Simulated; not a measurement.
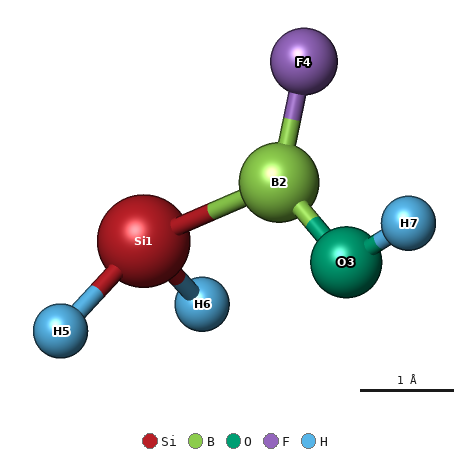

*The input geometry (ball-and-stick view, seen at a tilt; atoms are numbered from 1 in the order of the input).*

Bond lengths as drawn: B–F 1.34 Å, B–O 1.35 Å, B–Si 2.04 Å, H–O 0.96 Å and H–Si 1.48 to 1.49 Å.

# BSiH₃OF: geometry relaxation

BSiH₃OF, multiplicity 2, computed with r2SCAN/def2-SVP, UKS.

Figures and captions count atoms from 1; the log counts them from 0 in places.

**Input**
```yaml
crystal:
  periodic: [false, false, false]
  atoms:
    - {symbol: Si, position_ang: [0.837600, -0.439800, 0.500200]}
    - {symbol: B, position_ang: [-0.701500, 0.194000, -0.670900]}
    - {symbol: O, position_ang: [-0.968000, -0.381600, -1.859000]}
    - {symbol: F, position_ang: [-1.488500, 1.196900, -0.250400]}
    - {symbol: H, position_ang: [2.093300, -0.579800, -0.278100]}
    - {symbol: H, position_ang: [0.493300, -1.781600, 1.056300]}
    - {symbol: H, position_ang: [-1.731300, -0.002600, -2.311100]}
basis:
  gaussian:
    orbitals: def2-SVP
magnetization:
  spin_polarized: true
  initial_magnetization: 1
hamiltonian:
  xc: {name: r2SCAN}
relax: {}
```

Run on 1 thread of Intel Xeon (Granite Rapids), 32 GiB of memory available, shared host.

Launched with:
```bash
dft run run.yaml --threads 1 --pin off --max-ram 3480MiB --events-out events.jsonl --progress --plain --runs-dir runs
```

**What the program printed**
```
The last accepted step is kept in runs//last_step.txt (removed where the run ends without a failure and the disk answers)
Functional definition: r2SCAN
  name "r2SCAN"
  parameter k0 = 0.174
  parameter k1 = 0.065
  parameter a1 = 4.9479
  exchange = r2scan_x(k0 = k0, k1 = k1, a1 = a1)
  correlation = r2scan_c
815 factors; their error is unknown
mean field evaluation 1: about -13353.7577 eV, gradient 3.5e1 eV
mean field evaluation 2: about -13343.5047 eV, gradient 6.2e1 eV
mean field evaluation 4: about -13357.9751 eV, gradient 3.8e0 eV
mean field evaluation 8: about -13358.0252 eV, gradient 5.3e-2 eV
mean field evaluation 16: about -13357.9725 eV, gradient 5.8e-5 eV
mean field -13357.97246136 eV, -490.8964335959 hartree, gradient 5.9e-5 eV, S^2 0.754638; 0 other end points of the search recorded, 0 dependent functions left out
the calculation of the forces begins
reference -13357.97247168 eV, -490.8964339753 hartree; 20, 19 occupied and 55, 56 virtual orbitals, 815 factors
relax step   1: F+E_penalty+E_count = -13357.97246136 eV  Δ(F+E_penalty+E_count) = +0.000e0 eV  max|allowed force component| = 3.205e-1 eV/Å  Δτ_max = 0.0000 Å  (31 SCF iters, accepted)
these checks for a lower state are left out or cut short: starts, cluster_reference, orbital_swaps, neighbouring_geometries, increment
815 factors; their error is unknown
mean field -13357.99447281 eV, -490.8972425018 hartree, gradient 2.3e-5 eV, S^2 0.755278; 0 other end points of the search recorded, 0 dependent functions left out
the calculation of the forces begins
reference -13357.99448323 eV, -490.8972428847 hartree; 20, 19 occupied and 55, 56 virtual orbitals, 815 factors
relax step   2: F+E_penalty+E_count = -13357.99447281 eV  Δ(F+E_penalty+E_count) = -2.201e-2 eV  max|allowed force component| = 1.339e-1 eV/Å  Δτ_max = 0.0731 Å  (33 SCF iters, accepted)
these checks for a lower state are left out or cut short: starts, cluster_reference, orbital_swaps, neighbouring_geometries, increment
815 factors; their error is unknown
mean field -13357.99907278 eV, -490.8974115477 hartree, gradient 1.7e-5 eV, S^2 0.755385; 0 other end points of the search recorded, 0 dependent functions left out
the calculation of the forces begins
reference -13357.99908321 eV, -490.8974119308 hartree; 20, 19 occupied and 55, 56 virtual orbitals, 815 factors
relax step   3: F+E_penalty+E_count = -13357.99907278 eV  Δ(F+E_penalty+E_count) = -4.600e-3 eV  max|allowed force component| = 1.030e-1 eV/Å  Δτ_max = 0.0426 Å  (33 SCF iters, accepted)
these checks for a lower state are left out or cut short: starts, cluster_reference, orbital_swaps, neighbouring_geometries, increment
815 factors; their error is unknown
mean field evaluation 32: about -13357.7074 eV, gradient 6.6e0 eV
mean field -13358.02741675 eV, -490.8984531694 hartree, gradient 1.4e-5 eV, S^2 0.755754; 0 other end points of the search recorded, 0 dependent functions left out
the calculation of the forces begins
reference -13358.02742706 eV, -490.8984535484 hartree; 20, 19 occupied and 55, 56 virtual orbitals, 815 factors
relax step   4: F+E_penalty+E_count = -13358.02741675 eV  Δ(F+E_penalty+E_count) = -2.834e-2 eV  max|allowed force component| = 2.986e-1 eV/Å  Δτ_max = 0.1997 Å  (38 SCF iters, accepted)
these checks for a lower state are left out or cut short: starts, cluster_reference, orbital_swaps, neighbouring_geometries, increment
815 factors; their error is unknown
mean field -13358.04931946 eV, -490.8992580792 hartree, gradient 1.1e-5 eV, S^2 0.756253; 0 other end points of the search recorded, 0 dependent functions left out
the calculation of the forces begins
reference -13358.04932984 eV, -490.8992584606 hartree; 20, 19 occupied and 55, 56 virtual orbitals, 815 factors
relax step   5: F+E_penalty+E_count = -13358.04931946 eV  Δ(F+E_penalty+E_count) = -2.190e-2 eV  max|allowed force component| = 7.814e-1 eV/Å  Δτ_max = 0.1932 Å  (38 SCF iters, accepted)
these checks for a lower state are left out or cut short: starts, cluster_reference, orbital_swaps, neighbouring_geometries, increment
815 factors; their error is unknown
mean field -13358.12436746 eV, -490.9020160421 hartree, gradient 9.1e-6 eV, S^2 0.756917; 0 other end points of the search recorded, 0 dependent functions left out
the calculation of the forces begins
reference -13358.12437781 eV, -490.9020164226 hartree; 20, 19 occupied and 55, 56 virtual orbitals, 815 factors
relax step   6: F+E_penalty+E_count = -13358.12436746 eV  Δ(F+E_penalty+E_count) = -7.505e-2 eV  max|allowed force component| = 1.981e-1 eV/Å  Δτ_max = 0.1993 Å  (38 SCF iters, accepted)
these checks for a lower state are left out or cut short: starts, cluster_reference, orbital_swaps, neighbouring_geometries, increment
815 factors; their error is unknown
mean field -13358.16482412 eV, -490.9035027970 hartree, gradient 1.1e-5 eV, S^2 0.757106; 0 other end points of the search recorded, 0 dependent functions left out
the calculation of the forces begins
reference -13358.16483431 eV, -490.9035031715 hartree; 20, 19 occupied and 55, 56 virtual orbitals, 815 factors
relax step   7: F+E_penalty+E_count = -13358.16482412 eV  Δ(F+E_penalty+E_count) = -4.046e-2 eV  max|allowed force component| = 1.173e-1 eV/Å  Δτ_max = 0.2000 Å  (39 SCF iters, accepted)
these checks for a lower state are left out or cut short: starts, cluster_reference, orbital_swaps, neighbouring_geometries, increment
815 factors; their error is unknown
mean field evaluation 64: about -13357.9900 eV, gradient 5.3e0 eV
mean field -13358.17228877 eV, -490.9037771178 hartree, gradient 2.4e-5 eV, S^2 0.757554; 0 other end points of the search recorded, 0 dependent functions left out
the calculation of the forces begins
reference -13358.17229904 eV, -490.9037774952 hartree; 20, 19 occupied and 55, 56 virtual orbitals, 815 factors
relax step   8: F+E_penalty+E_count = -13358.17228877 eV  Δ(F+E_penalty+E_count) = -7.465e-3 eV  max|allowed force component| = 2.296e-1 eV/Å  Δτ_max = 0.2000 Å  (34 SCF iters, accepted)
these checks for a lower state are left out or cut short: starts, cluster_reference, orbital_swaps, neighbouring_geometries, increment
815 factors; their error is unknown
mean field -13358.17939166 eV, -490.9040381443 hartree, gradient 1.6e-5 eV, S^2 0.757414; 0 other end points of the search recorded, 0 dependent functions left out
the calculation of the forces begins
reference -13358.17940192 eV, -490.9040385215 hartree; 20, 19 occupied and 55, 56 virtual orbitals, 815 factors
relax step   9: F+E_penalty+E_count = -13358.17939166 eV  Δ(F+E_penalty+E_count) = -7.103e-3 eV  max|allowed force component| = 6.322e-2 eV/Å  Δτ_max = 0.0487 Å  (34 SCF iters, accepted)
these checks for a lower state are left out or cut short: starts, cluster_reference, orbital_swaps, neighbouring_geometries, increment
815 factors; their error is unknown
mean field -13358.17950572 eV, -490.9040423358 hartree, gradient 1.4e-5 eV, S^2 0.757362; 0 other end points of the search recorded, 0 dependent functions left out
the calculation of the forces begins
reference -13358.17951600 eV, -490.9040427138 hartree; 20, 19 occupied and 55, 56 virtual orbitals, 815 factors
relax step  10: F+E_penalty+E_count = -13358.17950572 eV  Δ(F+E_penalty+E_count) = -1.141e-4 eV  max|allowed force component| = 3.992e-2 eV/Å  Δτ_max = 0.0095 Å  (36 SCF iters, accepted)
these checks for a lower state are left out or cut short: starts, cluster_reference, orbital_swaps, neighbouring_geometries, increment
815 factors; their error is unknown
mean field -13358.17955702 eV, -490.9040442210 hartree, gradient 1.4e-5 eV, S^2 0.757416; 0 other end points of the search recorded, 0 dependent functions left out
the calculation of the forces begins
reference -13358.17956730 eV, -490.9040445988 hartree; 20, 19 occupied and 55, 56 virtual orbitals, 815 factors
relax step  11: F+E_penalty+E_count = -13358.17955702 eV  Δ(F+E_penalty+E_count) = -5.130e-5 eV  max|allowed force component| = 1.204e-2 eV/Å  Δτ_max = 0.0072 Å  (28 SCF iters, accepted)
these checks for a lower state are left out or cut short: starts, cluster_reference, orbital_swaps, neighbouring_geometries, increment
815 factors; their error is unknown
mean field evaluation 96: about -13358.1796 eV, gradient 1.9e-5 eV
mean field -13358.17957555 eV, -490.9040449022 hartree, gradient 1.9e-5 eV, S^2 0.757399; 0 other end points of the search recorded, 0 dependent functions left out
the calculation of the forces begins
reference -13358.17958584 eV, -490.9040452801 hartree; 20, 19 occupied and 55, 56 virtual orbitals, 815 factors
relax step  12: F+E_penalty+E_count = -13358.17957555 eV  Δ(F+E_penalty+E_count) = -1.854e-5 eV  max|allowed force component| = 3.881e-3 eV/Å  Δτ_max = 0.0030 Å  (29 SCF iters, accepted)
```

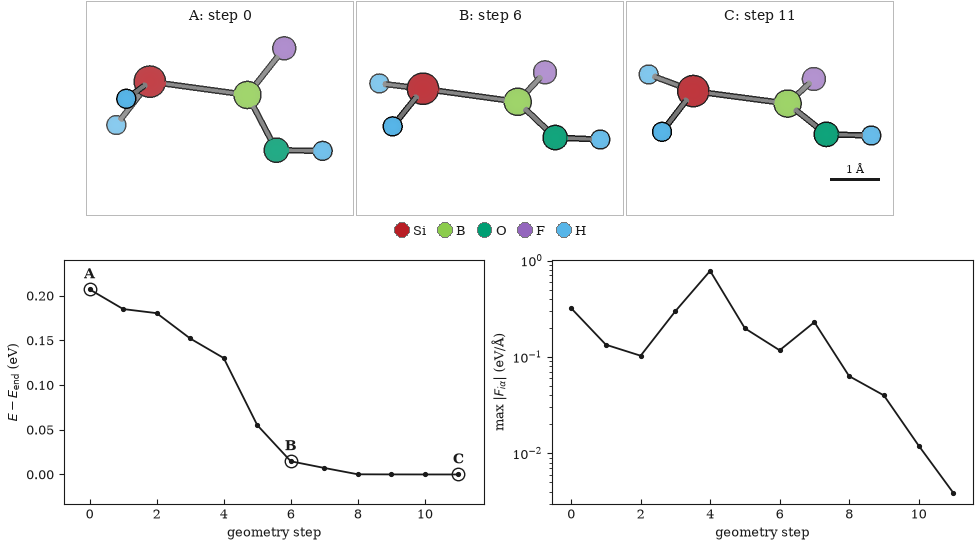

*Frames of the relaxation (ball-and-stick view, seen at a tilt) above the curves, on which the letters mark them (the first geometry is step 0 here and step 1 in the log).*

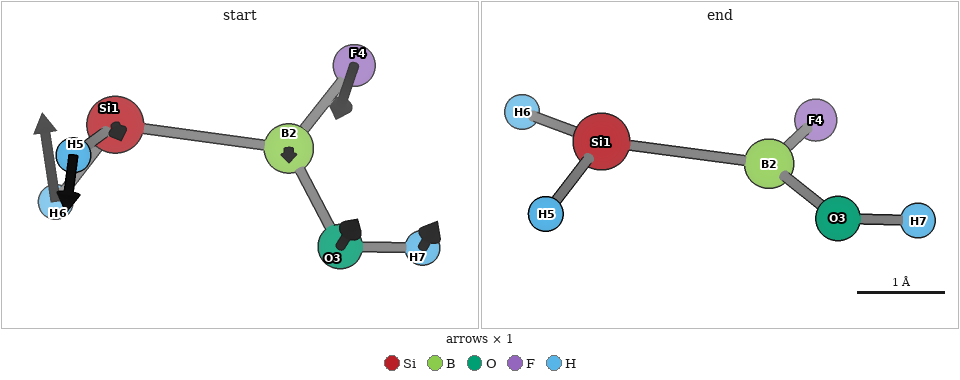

*Before (left) and after (right) the relaxation, at one scale (ball-and-stick view, seen at a tilt). The black arrows give the displacements, at true length.*

Over 11 geometry steps the energy falls by 0.207 eV. Largest force component: 0.32 eV/Å at the start, 0.0039 eV/Å at the end. H6 moves most after the best rigid fit: 1.05 Å. Largest moves by element: H 1.05 Å, F 0.92 Å, O 0.57 Å, Si 0.26 Å, B 0.19 Å. Among the contacts that change: Si1–B2 2.035 → 1.996 Å, Si1–H5 1.484 → 1.489 Å, B2–O3 1.347 → 1.352 Å, O3–H7 0.965 → 0.970 Å. Among the angles that change: B2–Si1–H6 108.7° → 118.9°, B2–Si1–H5 111.6° → 119.0°, H5–Si1–H6 107.8° → 113.1°. (Atoms are counted from 1 in the order of the input.)

```
815 factors; their error is unknown
mean field -13358.17957555 eV, -490.9040449022 hartree, gradient 1.9e-5 eV, S^2 0.757399; 1 other end points of the search recorded, 0 dependent functions left out
the calculation of the forces begins
reference -13358.17958584 eV, -490.9040452801 hartree; 20, 19 occupied and 55, 56 virtual orbitals, 815 factors
Total energy: -13358.17958584 eV, -490.9040452801 hartree
Atom 0 at     0.867382    -0.538322     0.263378 Å, force     0.000531     0.000828    -0.000137 eV/Å
Atom 1 at    -0.771871     0.030046    -0.723162 Å, force    -0.003881    -0.000485    -0.000291 eV/Å
Atom 2 at    -0.761791     0.121686    -2.072225 Å, force     0.003407    -0.000769    -0.001030 eV/Å
Atom 3 at    -1.881632     0.380672    -0.051298 Å, force     0.001820    -0.000255     0.000431 eV/Å
Atom 4 at     1.952904    -1.236719    -0.479816 Å, force    -0.000088    -0.000053    -0.001115 eV/Å
Atom 5 at     0.735130    -0.997439     1.674360 Å, force    -0.000409    -0.000115     0.001724 eV/Å
Atom 6 at    -1.605222     0.445576    -2.424237 Å, force    -0.001381     0.000849     0.000418 eV/Å
Dipole moment:    -0.176587     0.070200    -0.201873 e Å
```

**Trajectory as extended XYZ (Å, eV, eV/Å), 12 frames, from step=1 to step=12**
```
7
Properties=species:S:1:pos:R:3:forces:R:3 step=1 energy=-13357.97246
Si    0.8376   -0.4398    0.5002   -0.2645  -0.1155  -0.2253
B    -0.7015    0.1940   -0.6709   -0.0452   0.2238   0.1735
O    -0.9680   -0.3816   -1.8590    0.3205  -0.2165   0.0591
F    -1.4885    1.1969   -0.2504   -0.0908   0.0123  -0.0509
H     2.0933   -0.5798   -0.2781    0.2772   0.0145  -0.0646
H     0.4933   -1.7816    1.0563    0.0335  -0.0764   0.1936
H    -1.7313   -0.0026   -2.3111   -0.2307   0.1578  -0.0854
7
Properties=species:S:1:pos:R:3:forces:R:3 step=2 energy=-13357.99447
Si    0.8295   -0.4740    0.4616   -0.0175  -0.0338  -0.0013
B    -0.7131    0.2128   -0.6788   -0.1031  -0.0274   0.1339
O    -0.9650   -0.3595   -1.8724    0.1147  -0.0603  -0.0676
F    -1.5250    1.1944   -0.2525    0.0771  -0.0583  -0.0186
H     2.1269   -0.5925   -0.2739   -0.0063  -0.0052  -0.0197
H     0.5215   -1.7872    1.1236    0.0006   0.1031  -0.0085
H    -1.7399    0.0114   -2.3206   -0.0656   0.0818  -0.0182
7
Properties=species:S:1:pos:R:3:forces:R:3 step=3 energy=-13357.99907
Si    0.8291   -0.4805    0.4548   -0.0333  -0.0469   0.0284
B    -0.7311    0.1894   -0.6688    0.0477   0.0946  -0.0348
O    -0.9605   -0.3513   -1.8830   -0.0032  -0.0500  -0.0315
F    -1.5304    1.1821   -0.2466    0.0053  -0.1030   0.0294
H     2.1209   -0.5998   -0.2949   -0.0552  -0.0247  -0.0061
H     0.5332   -1.7718    1.1616    0.0263   0.0879  -0.0090
H    -1.7264    0.0375   -2.3359    0.0123   0.0421   0.0236
7
Properties=species:S:1:pos:R:3:forces:R:3 step=4 energy=-13358.02742
Si    0.8471   -0.4723    0.4278    0.0347  -0.1415  -0.0739
B    -0.7408    0.1551   -0.6687   -0.1178   0.1076  -0.2748
O    -0.9033   -0.2783   -1.9469   -0.1037   0.2280   0.2986
F    -1.6213    1.0457   -0.1701    0.1000  -0.2628  -0.0933
H     2.0828   -0.7136   -0.3970   -0.1419  -0.0541   0.1151
H     0.5526   -1.6508    1.3193    0.0698   0.1802  -0.0741
H    -1.6822    0.1198   -2.3773    0.1589  -0.0574   0.1024
7
Properties=species:S:1:pos:R:3:forces:R:3 step=5 energy=-13358.04932
Si    0.8646   -0.4600    0.3926    0.1272  -0.4534  -0.0285
B    -0.7451    0.1378   -0.6788   -0.2143  -0.0181  -0.4812
O    -0.8472   -0.1884   -2.0076   -0.2387   0.4541   0.7814
F    -1.7107    0.8889   -0.1017    0.2520  -0.3326  -0.3012
H     2.0532   -0.8467   -0.4701   -0.3094   0.0202   0.2871
H     0.5744   -1.5182    1.4580    0.1384   0.4389  -0.3566
H    -1.6543    0.1921   -2.4055    0.2446  -0.1091   0.0991
7
Properties=species:S:1:pos:R:3:forces:R:3 step=6 energy=-13358.12437
Si    0.8652   -0.4935    0.3324    0.0114  -0.1372   0.0318
B    -0.7563    0.1031   -0.7012   -0.0656  -0.0128   0.0305
O    -0.8282   -0.0849   -2.0412   -0.1048   0.1649   0.1478
F    -1.7648    0.7233   -0.0558    0.1077  -0.1539  -0.1981
H     2.0391   -0.9738   -0.4648   -0.1041  -0.0249   0.0649
H     0.6217   -1.3475    1.5493    0.0477   0.1925  -0.1644
H    -1.6417    0.2787   -2.4317    0.1077  -0.0285   0.0874
7
Properties=species:S:1:pos:R:3:forces:R:3 step=7 energy=-13358.16482
Si    0.8817   -0.5011    0.2893   -0.0508  -0.0952   0.0465
B    -0.7601    0.0654   -0.7107    0.0611   0.0529  -0.1173
O    -0.7890    0.0391   -2.0648   -0.0524  -0.0024   0.0995
F    -1.8232    0.5348   -0.0361   -0.0184  -0.0657  -0.0416
H     2.0042   -1.1247   -0.4747   -0.0592   0.0063   0.0282
H     0.6533   -1.1610    1.6144    0.0636   0.0831  -0.0718
H    -1.6320    0.3531   -2.4302    0.0562   0.0211   0.0565
7
Properties=species:S:1:pos:R:3:forces:R:3 step=8 energy=-13358.17229
Si    0.8433   -0.5465    0.2797    0.2296  -0.0814  -0.0243
B    -0.7697    0.0388   -0.7286   -0.1748  -0.1049   0.0460
O    -0.7653    0.1025   -2.0804    0.0538   0.0666   0.0752
F    -1.8795    0.3949   -0.0586   -0.0181   0.0646  -0.0329
H     1.9354   -1.2125   -0.4881   -0.0097   0.0184   0.0350
H     0.7704   -1.0208    1.6959   -0.0895   0.0660  -0.1106
H    -1.5997    0.4492   -2.4329    0.0088  -0.0293   0.0116
7
Properties=species:S:1:pos:R:3:forces:R:3 step=9 energy=-13358.17939
Si    0.8654   -0.5417    0.2631   -0.0016   0.0050  -0.0109
B    -0.7719    0.0281   -0.7266    0.0270  -0.0149   0.0632
O    -0.7640    0.1159   -2.0753   -0.0238   0.0181  -0.0049
F    -1.8777    0.3848   -0.0508    0.0003   0.0012  -0.0233
H     1.9576   -1.2319   -0.4779   -0.0008  -0.0036   0.0019
H     0.7324   -0.9989    1.6746    0.0000  -0.0011  -0.0012
H    -1.6069    0.4492   -2.4200   -0.0011  -0.0048  -0.0249
7
Properties=species:S:1:pos:R:3:forces:R:3 step=10 energy=-13358.17951
Si    0.8694   -0.5348    0.2646    0.0045  -0.0095  -0.0053
B    -0.7703    0.0287   -0.7233   -0.0399   0.0288  -0.0168
O    -0.7621    0.1221   -2.0725    0.0283  -0.0150   0.0121
F    -1.8809    0.3796   -0.0520    0.0126  -0.0090   0.0040
H     1.9507   -1.2379   -0.4804    0.0041   0.0006   0.0023
H     0.7338   -0.9979    1.6740    0.0008   0.0008   0.0021
H    -1.6058    0.4458   -2.4234   -0.0104   0.0034   0.0015
7
Properties=species:S:1:pos:R:3:forces:R:3 step=11 energy=-13358.17956
Si    0.8657   -0.5406    0.2626    0.0093   0.0017   0.0088
B    -0.7724    0.0299   -0.7227   -0.0024  -0.0036   0.0020
O    -0.7612    0.1215   -2.0715   -0.0024   0.0017  -0.0120
F    -1.8819    0.3810   -0.0508   -0.0035   0.0019   0.0003
H     1.9531   -1.2356   -0.4807   -0.0008  -0.0015  -0.0004
H     0.7356   -0.9963    1.6748    0.0008  -0.0017   0.0007
H    -1.6041    0.4456   -2.4246   -0.0010   0.0014   0.0007
7
Properties=species:S:1:pos:R:3:forces:R:3 step=12 energy=-13358.17958
Si    0.8674   -0.5383    0.2634    0.0005   0.0008  -0.0001
B    -0.7719    0.0300   -0.7232   -0.0039  -0.0005  -0.0003
O    -0.7618    0.1217   -2.0722    0.0034  -0.0008  -0.0010
F    -1.8816    0.3807   -0.0513    0.0018  -0.0003   0.0004
H     1.9529   -1.2367   -0.4798   -0.0001  -0.0001  -0.0011
H     0.7351   -0.9974    1.6744   -0.0004  -0.0001   0.0017
H    -1.6052    0.4456   -2.4242   -0.0014   0.0008   0.0004
```

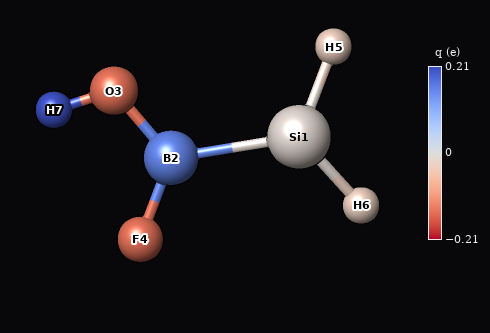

*Mulliken charges, as the colour of each atom (ball-and-stick view, seen on its broad side; atoms are numbered from 1 in the order of the input).*

By element: Si −0.01, B +0.15, O −0.14, F −0.14 and H −0.03 to +0.20 e.

**Results in brief**

```json
{"quantity": "outcome", "value": "converged"}
{"quantity": "total energy", "value": "−490.904045 hartree"}
{"quantity": "basis functions", "value": "75"}
{"quantity": "largest force", "value": "0.004 eV/Å"}
{"quantity": "⟨S²⟩", "value": "0.757"}
{"quantity": "SCF solution under orbital rotations", "value": "stable"}
{"quantity": "dipole moment", "value": "1.33 D"}
{"quantity": "wall time", "value": "42 s"}
{"quantity": "peak memory", "value": "0.23 GiB"}
```
